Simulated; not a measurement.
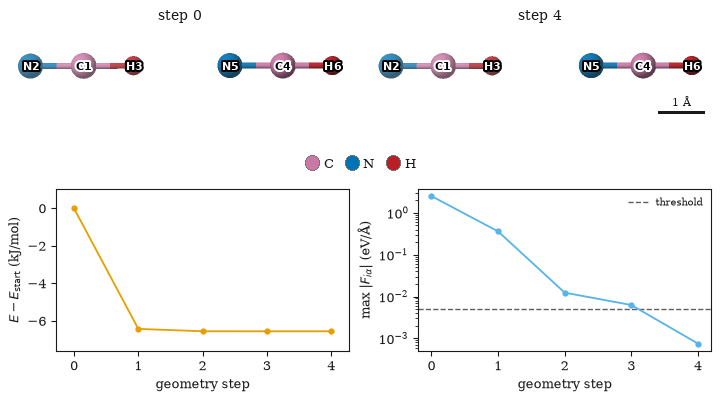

First and last geometry of a relaxation of C$_{2}$H$_{2}$N$_{2}$, with the history of the run. The picture is a ball-and-stick view, seen face on.

Method: RKS PBE0-D4/def2-TZVP. (force threshold 0.005 eV/Å; at most 200 steps)

Question: Did the run converge, and what did it change?

Answer: It converged. H3 moves most after the best rigid fit: 0.029 Å. By element the largest moves are H 0.029 Å, N 0.028 Å, C 0.009 Å. Among the contacts that change: C1–N2 1.168 → 1.146 Å, C4–N5 1.164 → 1.144 Å, C1–H3 1.097 → 1.076 Å, C4–H6 1.088 → 1.069 Å. The energy falls by 6.55 kJ/mol in 4 geometry steps. Largest force component: 2.5 eV/Å at the start, 0.00075 eV/Å at the end. The run took roughly 19 core-seconds on a shared host.

| step | E − E(0), kJ/mol | largest force component, eV/Å |
| --- | --- | --- |
| 0 | 0.00 | 2.5110 |
| 1 | -6.42 | 0.3602 |
| 2 | -6.55 | 0.0124 |
| 3 | -6.55 | 0.0063 |
| 4 | -6.55 | 0.0008 |
